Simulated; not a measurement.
## Run report: Ge2Sb2Te5, geometry relaxation (part 1 of 3)

Ge2Sb2Te5 (C2/m, 9 atoms in the cell), computed with DFT, PBEsol, plane waves, PAW.

The structure was built on a prototype by a generator; it need not be a known phase. The run did not end well.

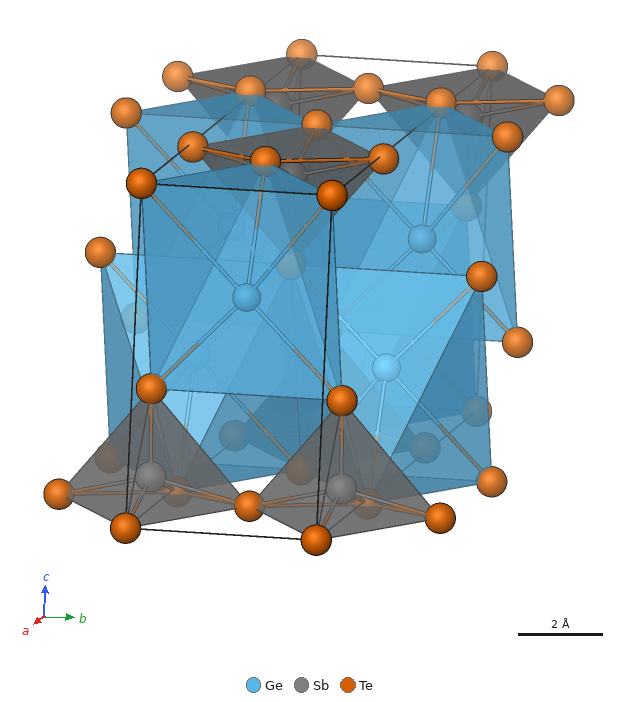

Figure 1. The starting structure (polyhedral view of the cell 2 times as large as that of the calculation, set on its symmetry axes, seen slightly off an axis; polyhedra are completed across the faces of the cell). An atom can appear more than once, as a periodic image.

### Input
```yaml
crystal:
  lattice:
    - [7.09724615, -2.36404356, 0.0]
    - [7.09724615, 2.36404356, 0.0]
    - [-1.4063388, 0.0, 8.13809395]
  atoms:
    - { symbol: Ge, position: [0.59620758, 0.59620758, 0.34914935] }
    - { symbol: Ge, position: [0.40379242, 0.40379242, 0.65085065] }
    - { symbol: Sb, position: [0.85232964, 0.85232964, 0.09336412] }
    - { symbol: Sb, position: [0.14767036, 0.14767036, 0.90663588] }
    - { symbol: Te, position: [0.67749869, 0.67749869, 0.98525533] }
    - { symbol: Te, position: [0.32250131, 0.32250131, 0.01474467] }
    - { symbol: Te, position: [0.87414916, 0.87414916, 0.35745119] }
    - { symbol: Te, position: [0.12585084, 0.12585084, 0.64254881] }
    - { symbol: Te, position: [0.0, 0.0, 0.0] }
kpoints:
  mp_grid: { grid: [6, 6, 4] }
hamiltonian:
  xc: pbesol
scf:
  occupations: { method: fermi_dirac, width: 0.03 }
relax:
  f_tol: 0.01
  cell: {}
  max_steps: 120
```

Launch command:
```bash
dft run input.yaml --threads 4 --pin off --max-ram 4608MiB --backend cpu --events-out ev --progress --plain --runs-dir out
```

### Log
```
Engine: dft, aarch64-unknown-linux-gnu
Pseudopotentials: kind: paw
Pseudopotential: Ge, paw, valence charge 14, recommended cutoff 420 eV (normal), Ge.paw
Pseudopotential: Sb, paw, valence charge 15, recommended cutoff 420 eV (normal), Sb.paw
Pseudopotential: Te, paw, valence charge 16, recommended cutoff 420 eV (normal), Te.paw
Functional definition: PBEsol
  exchange = pbesol_x
  correlation = pbesol_c
Crystal: 9 atoms, lattice volume = 273.085 Å³
Basis set: ecut = 420 eV, 5331 PW (Γ), exchange–correlation on 108×108×120 points (8 copies of the dense FFT grid, shifted against one another)
Bands: 83, of which v1, the nominal top of the filled ones, is band 69 counted from 1 (68 counted from 0)
Symmetry: 4 space group operations
Space group: C2/m (ITA 12), of the structure as read, at distance tolerance 6.5e-5 Å
k-points: 47 of 144
Non-local potential: Ge, projectors of the file, l = 0: 2, l = 1: 2, l = 2: 3, l = 3: 1
Non-local potential: Sb, projectors of the file, l = 0: 2, l = 1: 2, l = 2: 2, l = 3: 2
Non-local potential: Te, projectors of the file, l = 0: 2, l = 1: 2, l = 2: 2, l = 3: 2
PAW form: soft (Blöchl's): semilocal exchange-correlation on the pseudo side does not see the compensation charge
PAW frozen core: Ge, regenerated for the run's functional, and the local potential with it (the file was generated under x = pbe(κ = 0.804, μ = 0.2195149727645171), c = pbe(β = 0.06672455060314922))
PAW frozen core: Sb, regenerated for the run's functional, and the local potential with it (the file was generated under x = pbe(κ = 0.804, μ = 0.2195149727645171), c = pbe(β = 0.06672455060314922))
PAW frozen core: Te, regenerated for the run's functional, and the local potential with it (the file was generated under x = pbe(κ = 0.804, μ = 0.2195149727645171), c = pbe(β = 0.06672455060314922))
PAW one-centre angular grid: Ge, 590 points (default); XC on 64 Gauss nodes
PAW one-centre angular grid: Sb, 590 points (default); XC on 64 Gauss nodes
PAW one-centre angular grid: Te, 590 points (default); XC on 64 Gauss nodes
Initial density: superposition of atomic densities (neutral atoms: chi_scale 0, normalization atom), corrected by the library's trained network
Initial wavefunctions: pseudopotential atomic-orbital guess
Functional: x = pbesol(κ = 0.804, μ = 0.12345679012345678), c = pbesol(β = 0.046)
SCF iter   1: F=—  HF=-55808.663503 eV  |F-HF|=—  |Δ(HF+E_count)|=         —  Δρ=4.16e-3  dr2=1.11e-1  ethr=1.77e-3  ⟨swp⟩=8.4  Hψ=17511  notcnv=0  defer=43
preconditioner: auto → LDOS  [metal: Δε(μ)=0.014 eV  Ē_g=8.775 eV  σ=0.030 eV  W_gap=0.11  n_scr=62 (ndim 8)  ℏωp=15.2 eV  f_vac=0.078  D(μ)=7.90/eV (n_scr^D=54)  β→1.0]
SCF iter   2: F=—  HF=-55808.659609 eV  |F-HF|=—  |Δ(HF+E_count)|=   3.89e-3  Δρ=2.97e-3  dr2=3.87e-2  ethr=8.07e-5  ⟨swp⟩=3.8  Hψ=8208  notcnv=0  defer=178
SCF iter   3: F=—  HF=-55808.648551 eV  |F-HF|=—  |Δ(HF+E_count)|=   1.11e-2  Δρ=1.01e-3  dr2=5.50e-3  ethr=2.80e-5  ⟨swp⟩=3.1  Hψ=7837  notcnv=0  defer=178
SCF iter   4: F=—  HF=-55808.647340 eV  |F-HF|=—  |Δ(HF+E_count)|=   1.21e-3  Δρ=2.36e-4  dr2=3.56e-4  ethr=3.99e-6  ⟨swp⟩=2.0  Hψ=7049  notcnv=0  defer=178
SCF iter   5: F=—  HF=-55808.647337 eV  |F-HF|=—  |Δ(HF+E_count)|=   3.03e-6  Δρ=7.51e-5  dr2=2.58e-5  ethr=2.58e-7  ⟨swp⟩=2.0  Hψ=5799  notcnv=0  defer=178
SCF iter   6: F=—  HF=-55808.647350 eV  |F-HF|=—  |Δ(HF+E_count)|=   1.32e-5  Δρ=2.49e-5  dr2=2.29e-6  ethr=1.87e-8  ⟨swp⟩=2.0  Hψ=6803  notcnv=0  defer=178
SCF iter   7: F=—  HF=-55808.647351 eV  |F-HF|=—  |Δ(HF+E_count)|=   1.45e-7  Δρ=7.90e-6  dr2=2.34e-7  ethr=1.66e-9  ⟨swp⟩=2.0  Hψ=6491  notcnv=0  defer=178
SCF iter   8: F=-55808.647351 eV  HF=-55808.647351 eV  |F-HF|=4.82e-9  |Δ(HF+E_count)|=   2.65e-8  Δρ=2.87e-6  dr2=3.13e-8  ethr=7.25e-11  ⟨swp⟩=5.0  Hψ=13587  notcnv=0
SCF 1 converged in 8 iterations: F = -55808.647351 eV  dr2 = 3.13e-8
  greatest PAW one-centre occupation: 1.000 electrons in one spin orbital (limit 2), on the Sb atom at site 3 (counted from 0), in its partial waves of l = 2
relax step   1: F+E_penalty+E_count = -55808.64735065 eV  Δ(F+E_penalty+E_count) = +0.000e0 eV  max|allowed force component| = 1.651e1 eV/Å  Δτ_max = 0.0000 Å  P = +36.371 GPa  Ω = 273.085 Å³  (8 SCF iters, dr2 threshold 1.00e-7 eV, accepted)
Crystal: 9 atoms, lattice volume = 291.120 Å³
Basis set: ecut = 420 eV, 5677 PW (Γ), exchange–correlation on 108×108×120 points (8 copies of the dense FFT grid, shifted against one another)
Initial density: handed on by an earlier stage of this run
Initial wavefunctions: those handed on with the density
iter 1 solved again at ethr=1.75e-4 eV; its pass at ethr=3.10e-3 eV (dr2=2.42e-1 eV) is discarded
SCF iter   1: F=—  HF=-55816.946130 eV  |F-HF|=—  |Δ(HF+E_count)|=         —  Δρ=7.55e-3  dr2=2.49e-1  ethr=1.75e-4  ⟨swp⟩=3.1  Hψ=19940  notcnv=0
preconditioner: auto → LDOS  [metal: Δε(μ)=0.009 eV  Ē_g=8.435 eV  σ=0.030 eV  W_gap=0.07  n_scr=62 (ndim 8)  ℏωp=14.8 eV  f_vac=0.082  D(μ)=6.41/eV (n_scr^D=42)  β→1.0]
SCF iter   2: F=—  HF=-55816.948345 eV  |F-HF|=—  |Δ(HF+E_count)|=   2.21e-3  Δρ=5.43e-3  dr2=1.46e-1  ethr=1.75e-4  ⟨swp⟩=4.7  Hψ=8355  notcnv=0  defer=1
SCF iter   3: F=—  HF=-55816.902456 eV  |F-HF|=—  |Δ(HF+E_count)|=   4.59e-2  Δρ=1.45e-3  dr2=1.04e-2  ethr=1.06e-4  ⟨swp⟩=3.7  Hψ=7871  notcnv=0  defer=39
SCF iter   4: F=—  HF=-55816.900041 eV  |F-HF|=—  |Δ(HF+E_count)|=   2.42e-3  Δρ=3.43e-4  dr2=9.97e-4  ethr=7.57e-6  ⟨swp⟩=2.0  Hψ=7189  notcnv=0  defer=58
SCF iter   5: F=—  HF=-55816.899996 eV  |F-HF|=—  |Δ(HF+E_count)|=   4.51e-5  Δρ=1.64e-4  dr2=1.36e-4  ethr=7.22e-7  ⟨swp⟩=2.4  Hψ=6399  notcnv=0  defer=58
SCF iter   6: F=—  HF=-55816.899973 eV  |F-HF|=—  |Δ(HF+E_count)|=   2.31e-5  Δρ=4.68e-5  dr2=1.09e-5  ethr=9.82e-8  ⟨swp⟩=2.0  Hψ=7049  notcnv=0  defer=58
SCF iter   7: F=—  HF=-55816.899973 eV  |F-HF|=—  |Δ(HF+E_count)|=   4.05e-7  Δρ=1.57e-5  dr2=1.44e-6  ethr=7.88e-9  ⟨swp⟩=2.0  Hψ=7029  notcnv=0  defer=58
SCF iter   8: F=-55816.899973 eV  HF=-55816.899973 eV  |F-HF|=2.54e-8  |Δ(HF+E_count)|=   2.27e-8  Δρ=6.27e-6  dr2=1.59e-7  ethr=6.52e-10  ⟨swp⟩=5.0  Hψ=13333  notcnv=0
SCF 2 converged in 8 iterations: F = -55816.899973 eV  dr2 = 1.59e-7
  greatest PAW one-centre occupation: 0.999 electrons in one spin orbital (limit 2), on the Te atom at site 8 (counted from 0), in its partial waves of l = 2
relax step   2: F+E_penalty+E_count = -55816.89997287 eV  Δ(F+E_penalty+E_count) = -8.253e0 eV  max|allowed force component| = 5.573e0 eV/Å  Δτ_max = 0.1948 Å  P = +20.639 GPa  Ω = 291.120 Å³  energy of the carried Pulay correction = -4.806e-3 eV  (8 SCF iters, dr2 threshold 9.00e-7 eV, accepted)
[... from here on the SCF iterations and repeated set-up lines of each step are left out, up to the last step ...]
SCF 3 converged in 7 iterations: F = -55821.913097 eV  dr2 = 2.18e-7
relax step   3: F+E_penalty+E_count = -55821.91309740 eV  Δ(F+E_penalty+E_count) = -5.013e0 eV  max|allowed force component| = 3.223e0 eV/Å  Δτ_max = 0.1943 Å  P = +10.844 GPa  Ω = 307.915 Å³  energy of the carried Pulay correction = -9.014e-3 eV  (7 SCF iters, dr2 threshold 9.00e-7 eV, accepted)
SCF 4 converged in 7 iterations: F = -55824.739484 eV  dr2 = 1.82e-7
relax step   4: F+E_penalty+E_count = -55824.73948387 eV  Δ(F+E_penalty+E_count) = -2.826e0 eV  max|allowed force component| = 1.994e0 eV/Å  Δτ_max = 0.1947 Å  P = +5.267 GPa  Ω = 319.432 Å³  energy of the carried Pulay correction = -1.176e-2 eV  (7 SCF iters, dr2 threshold 9.00e-7 eV, accepted)
SCF 5 converged in 7 iterations: F = -55826.411258 eV  dr2 = 2.18e-7
relax step   5: F+E_penalty+E_count = -55826.41125804 eV  Δ(F+E_penalty+E_count) = -1.672e0 eV  max|allowed force component| = 1.158e0 eV/Å  Δτ_max = 0.1949 Å  P = +2.033 GPa  Ω = 325.837 Å³  energy of the carried Pulay correction = -1.325e-2 eV  (7 SCF iters, dr2 threshold 9.00e-7 eV, accepted)
SCF 6 converged in 7 iterations: F = -55827.184663 eV  dr2 = 1.12e-7
relax step   6: F+E_penalty+E_count = -55827.18466292 eV  Δ(F+E_penalty+E_count) = -7.734e-1 eV  max|allowed force component| = 6.439e-1 eV/Å  Δτ_max = 0.1930 Å  P = +0.746 GPa  Ω = 327.424 Å³  energy of the carried Pulay correction = -1.361e-2 eV  (7 SCF iters, dr2 threshold 9.00e-7 eV, accepted)
SCF 7 converged in 6 iterations: F = -55827.558912 eV  dr2 = 7.57e-7
relax step   7: F+E_penalty+E_count = -55827.55891191 eV  Δ(F+E_penalty+E_count) = -3.742e-1 eV  max|allowed force component| = 2.966e-1 eV/Å  Δτ_max = 0.1946 Å  P = +0.170 GPa  Ω = 325.960 Å³  energy of the carried Pulay correction = -1.327e-2 eV  (6 SCF iters, dr2 threshold 9.00e-7 eV, accepted)
SCF 8 converged in 6 iterations: F = -55827.797606 eV  dr2 = 1.84e-7
relax step   8: F+E_penalty+E_count = -55827.79760633 eV  Δ(F+E_penalty+E_count) = -2.387e-1 eV  max|allowed force component| = 3.767e-1 eV/Å  Δτ_max = 0.1948 Å  P = -0.134 GPa  Ω = 319.768 Å³  energy of the carried Pulay correction = -1.184e-2 eV  (6 SCF iters, dr2 threshold 9.00e-7 eV, accepted)
SCF 9 converged in 6 iterations: F = -55828.051211 eV  dr2 = 6.13e-7
relax step   9: F+E_penalty+E_count = -55828.05121053 eV  Δ(F+E_penalty+E_count) = -2.536e-1 eV  max|allowed force component| = 5.038e-1 eV/Å  Δτ_max = 0.2000 Å  P = -0.114 GPa  Ω = 310.176 Å³  energy of the carried Pulay correction = -9.563e-3 eV  (6 SCF iters, dr2 threshold 9.00e-7 eV, accepted)
SCF 10 converged in 6 iterations: F = -55828.353840 eV  dr2 = 4.12e-7
relax step  10: F+E_penalty+E_count = -55828.35383954 eV  Δ(F+E_penalty+E_count) = -3.026e-1 eV  max|allowed force component| = 4.257e-1 eV/Å  Δτ_max = 0.1947 Å  P = -0.770 GPa  Ω = 304.386 Å³  energy of the carried Pulay correction = -8.150e-3 eV  (6 SCF iters, dr2 threshold 9.00e-7 eV, accepted)
SCF 11 converged in 6 iterations: F = -55828.592447 eV  dr2 = 6.70e-7
relax step  11: F+E_penalty+E_count = -55828.59244709 eV  Δ(F+E_penalty+E_count) = -2.386e-1 eV  max|allowed force component| = 1.817e-1 eV/Å  Δτ_max = 0.1951 Å  P = -0.626 GPa  Ω = 294.355 Å³  energy of the carried Pulay correction = -5.636e-3 eV  (6 SCF iters, dr2 threshold 9.00e-7 eV, accepted)
SCF 12 converged in 7 iterations: F = -55828.712956 eV  dr2 = 2.54e-7
relax step  12: F+E_penalty+E_count = -55828.71295558 eV  Δ(F+E_penalty+E_count) = -1.205e-1 eV  max|allowed force component| = 1.690e-1 eV/Å  Δτ_max = 0.2000 Å  P = +0.535 GPa  Ω = 285.324 Å³  energy of the carried Pulay correction = -3.295e-3 eV  (7 SCF iters, dr2 threshold 9.00e-7 eV, accepted)
SCF 13 converged in 7 iterations: F = -55828.775582 eV  dr2 = 2.24e-7
relax step  13: F+E_penalty+E_count = -55828.77558229 eV  Δ(F+E_penalty+E_count) = -6.263e-2 eV  max|allowed force component| = 2.291e-1 eV/Å  Δτ_max = 0.1938 Å  P = +0.556 GPa  Ω = 283.440 Å³  energy of the carried Pulay correction = -2.797e-3 eV  (7 SCF iters, dr2 threshold 9.00e-7 eV, accepted)
SCF 14 converged in 6 iterations: F = -55828.813500 eV  dr2 = 6.82e-7
relax step  14: F+E_penalty+E_count = -55828.81350021 eV  Δ(F+E_penalty+E_count) = -3.792e-2 eV  max|allowed force component| = 1.817e-1 eV/Å  Δτ_max = 0.1077 Å  P = +0.549 GPa  Ω = 284.619 Å³  energy of the carried Pulay correction = -3.109e-3 eV  (6 SCF iters, dr2 threshold 9.00e-7 eV, accepted)
SCF 15 converged in 7 iterations: F = -55828.840128 eV  dr2 = 1.64e-7
relax step  15: F+E_penalty+E_count = -55828.84012753 eV  Δ(F+E_penalty+E_count) = -2.663e-2 eV  max|allowed force component| = 2.256e-1 eV/Å  Δτ_max = 0.1559 Å  P = -0.541 GPa  Ω = 291.348 Å³  energy of the carried Pulay correction = -4.865e-3 eV  (7 SCF iters, dr2 threshold 9.00e-7 eV, accepted)
SCF 16 converged in 6 iterations: F = -55828.907049 eV  dr2 = 3.07e-7
relax step  16: F+E_penalty+E_count = -55828.90704895 eV  Δ(F+E_penalty+E_count) = -6.692e-2 eV  max|allowed force component| = 1.747e-1 eV/Å  Δτ_max = 0.2000 Å  P = -0.554 GPa  Ω = 291.048 Å³  energy of the carried Pulay correction = -4.787e-3 eV  (6 SCF iters, dr2 threshold 9.00e-7 eV, accepted)
SCF 17 converged in 6 iterations: F = -55828.966656 eV  dr2 = 1.83e-7
relax step  17: F+E_penalty+E_count = -55828.96665648 eV  Δ(F+E_penalty+E_count) = -5.961e-2 eV  max|allowed force component| = 7.496e-2 eV/Å  Δτ_max = 0.1944 Å  P = +0.017 GPa  Ω = 286.882 Å³  energy of the carried Pulay correction = -3.704e-3 eV  (6 SCF iters, dr2 threshold 9.00e-7 eV, accepted)
SCF 18 converged in 6 iterations: F = -55829.007959 eV  dr2 = 5.96e-8
relax step  18: F+E_penalty+E_count = -55829.00795868 eV  Δ(F+E_penalty+E_count) = -4.130e-2 eV  max|allowed force component| = 7.068e-2 eV/Å  Δτ_max = 0.2000 Å  P = -0.007 GPa  Ω = 284.771 Å³  energy of the carried Pulay correction = -3.149e-3 eV  (6 SCF iters, dr2 threshold 3.51e-7 eV, accepted)
SCF 19 converged in 6 iterations: F = -55829.045517 eV  dr2 = 6.79e-8
relax step  19: F+E_penalty+E_count = -55829.04551703 eV  Δ(F+E_penalty+E_count) = -3.756e-2 eV  max|allowed force component| = 2.245e-1 eV/Å  Δτ_max = 0.1975 Å  P = -0.326 GPa  Ω = 284.427 Å³  energy of the carried Pulay correction = -3.059e-3 eV  (6 SCF iters, dr2 threshold 5.38e-7 eV, accepted)
SCF 20 converged in 6 iterations: F = -55829.157280 eV  dr2 = 7.67e-8
relax step  20: F+E_penalty+E_count = -55829.15727981 eV  Δ(F+E_penalty+E_count) = -1.118e-1 eV  max|allowed force component| = 1.553e-1 eV/Å  Δτ_max = 0.1963 Å  P = -0.095 GPa  Ω = 280.194 Å³  energy of the carried Pulay correction = -1.932e-3 eV  (6 SCF iters, dr2 threshold 9.00e-7 eV, accepted)
SCF 21 converged in 6 iterations: F = -55829.301784 eV  dr2 = 1.13e-7
relax step  21: F+E_penalty+E_count = -55829.30178396 eV  Δ(F+E_penalty+E_count) = -1.445e-1 eV  max|allowed force component| = 1.902e-1 eV/Å  Δτ_max = 0.1958 Å  P = -0.308 GPa  Ω = 276.403 Å³  energy of the carried Pulay correction = -9.078e-4 eV  (6 SCF iters, dr2 threshold 9.00e-7 eV, accepted)
SCF 22 converged in 6 iterations: F = -55829.460177 eV  dr2 = 2.77e-7
relax step  22: F+E_penalty+E_count = -55829.46017720 eV  Δ(F+E_penalty+E_count) = -1.584e-1 eV  max|allowed force component| = 1.768e-1 eV/Å  Δτ_max = 0.1752 Å  P = -0.239 GPa  Ω = 269.530 Å³  energy of the carried Pulay correction = +9.850e-4 eV  (6 SCF iters, dr2 threshold 9.00e-7 eV, accepted)
Crystal: 9 atoms, lattice volume = 262.778 Å³
Basis set: ecut = 420 eV, 5117 PW (Γ), exchange–correlation on 108×108×120 points (8 copies of the dense FFT grid, shifted against one another)
iter 1 solved again at ethr=3.58e-5 eV; its pass at ethr=3.10e-3 eV (dr2=4.94e-2 eV) is discarded
SCF iter   1: F=—  HF=-55829.564057 eV  |F-HF|=—  |Δ(HF+E_count)|=         —  Δρ=3.60e-3  dr2=4.97e-2  ethr=3.58e-5  ⟨swp⟩=3.1  Hψ=21276  notcnv=0
preconditioner: auto → LDOS  [metal: Δε(μ)=0.011 eV  Ē_g=8.244 eV  σ=0.030 eV  W_gap=0.09  n_scr=70 (ndim 8)  ℏωp=15.9 eV  f_vac=0.032  D(μ)=3.24/eV (n_scr^D=10)  β→1.0]
SCF iter   2: F=—  HF=-55829.561022 eV  |F-HF|=—  |Δ(HF+E_count)|=   3.03e-3  Δρ=2.04e-3  dr2=2.07e-2  ethr=3.58e-5  ⟨swp⟩=3.0  Hψ=8437  notcnv=0
SCF iter   3: F=—  HF=-55829.555813 eV  |F-HF|=—  |Δ(HF+E_count)|=   5.21e-3  Δρ=6.57e-4  dr2=2.23e-3  ethr=1.50e-5  ⟨swp⟩=3.0  Hψ=7983  notcnv=0
SCF iter   4: F=—  HF=-55829.555281 eV  |F-HF|=—  |Δ(HF+E_count)|=   5.31e-4  Δρ=1.28e-4  dr2=6.65e-5  ethr=1.61e-6  ⟨swp⟩=2.0  Hψ=7142  notcnv=0
SCF iter   5: F=—  HF=-55829.555246 eV  |F-HF|=—  |Δ(HF+E_count)|=   3.54e-5  Δρ=3.71e-5  dr2=5.76e-6  ethr=4.82e-8  ⟨swp⟩=2.0  Hψ=7144  notcnv=0
SCF iter   6: F=-55829.555246 eV  HF=-55829.555246 eV  |F-HF|=1.68e-8  |Δ(HF+E_count)|=   1.55e-7  Δρ=1.04e-5  dr2=2.85e-7  ethr=6.52e-10  ⟨swp⟩=5.0  Hψ=14423  notcnv=0
SCF 23 converged in 6 iterations: F = -55829.555246 eV  dr2 = 2.85e-7
  greatest PAW one-centre occupation: 1.000 electrons in one spin orbital (limit 2), on the Te atom at site 8 (counted from 0), in its partial waves of l = 2
relax step  23: F+E_penalty+E_count = -55829.55524568 eV  Δ(F+E_penalty+E_count) = -9.507e-2 eV  max|allowed force component| = 3.808e-1 eV/Å  Δτ_max = 0.1953 Å  P = -0.447 GPa  Ω = 262.778 Å³  energy of the carried Pulay correction = +2.892e-3 eV  (6 SCF iters, dr2 threshold 9.00e-7 eV, accepted)
Crystal: 9 atoms, lattice volume = 258.585 Å³
Basis set: ecut = 420 eV, 5057 PW (Γ), exchange–correlation on 108×108×120 points (8 copies of the dense FFT grid, shifted against one another)
iter 1 solved again at ethr=6.61e-5 eV; its pass at ethr=3.10e-3 eV (dr2=9.12e-2 eV) is discarded
SCF iter   1: F=—  HF=-55829.441020 eV  |F-HF|=—  |Δ(HF+E_count)|=         —  Δρ=5.44e-3  dr2=9.02e-2  ethr=6.61e-5  ⟨swp⟩=3.3  Hψ=21024  notcnv=0
```

Run time: the PBEsol relaxation behind this (9 atoms in its input) was stopped at its time limit after 5.7 min of wall time on 4 threads of Arm Neoverse V1, with a peak memory of 1.4 GiB. The host was shared, so the time is rough. The program was a development build.
